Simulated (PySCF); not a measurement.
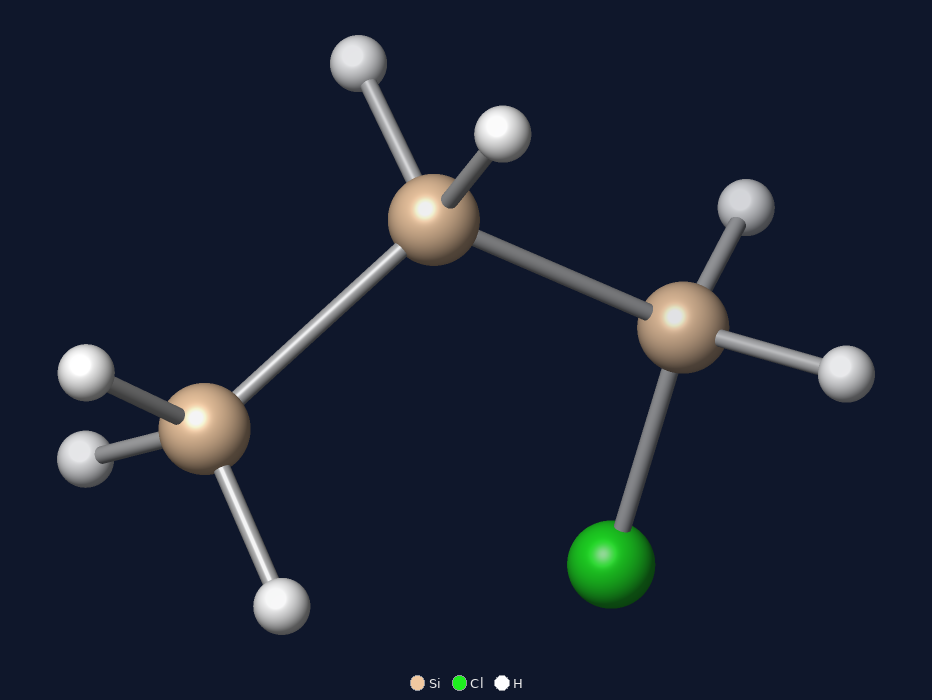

Geometry: an image of a reaction path computed with GFN2-xTB, not a minimum. Method: PBE0/pcSseg-1, gas phase (PySCF 2.14.0).

**Give the HOMO energy (Kohn–Sham orbital) at this level.**

−8.36 eV.

**Give the LUMO energy (Kohn–Sham orbital) at this level.**

−0.97 eV.

**Give the dipole moment at this level.**

1.64 D.

Run time: the PBE0/pcSseg-1 NMR shielding run behind this (11 atoms in its input) took 24 s of wall time on one thread (processor not recorded).
